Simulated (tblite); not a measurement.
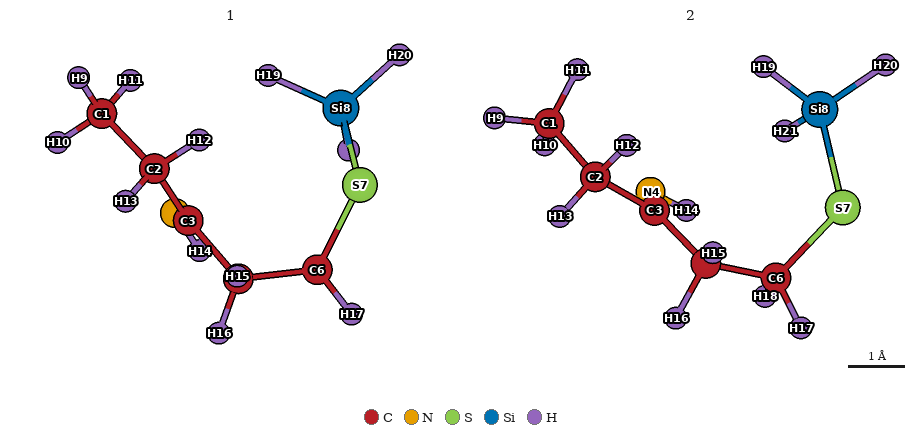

Two geometries of C₅H₁₃NSSi, drawn at one scale. One is the start of a relaxation, the other its converged end. Style: ball-and-stick. Shown at a tilt.

The calculation used GFN2-xTB geometry optimisation, gas phase (tblite 0.8.0). 

Question: Which geometry has the lower energy?

Answer: Structure 1 is the relaxed one. The atom that moves furthest after the best rigid fit is an H atom (1.13 Å). Largest moves by element: H 1.13 Å, S 0.94 Å, N 0.52 Å, Si 0.40 Å, C 0.39 Å. Some distances before and after: C–S 1.766 → 1.832 Å, C–C 1.453 → 1.516 Å, C–N 1.303 → 1.259 Å, C–H 1.132 → 1.090 Å. Among the angles between lasting bonds that change: C–S–Si 119.9° → 103.2°, S–Si–H 113.7° → 102.5°, C–C–C 119.0° → 111.5°. Among other motions, groups turn about C–C by about 35°, C–S by about 30°, C–C by about 30°. The energy falls by 20.0 kcal/mol in 158 geometry steps.

Time and hardware: the GFN2-xTB geometry optimisation behind this (21 atoms in its input) took 1.5 s on one thread of Intel Xeon Platinum 8488C, with a peak memory of 0.18 GiB. The host was shared with other jobs, which can slow a run.
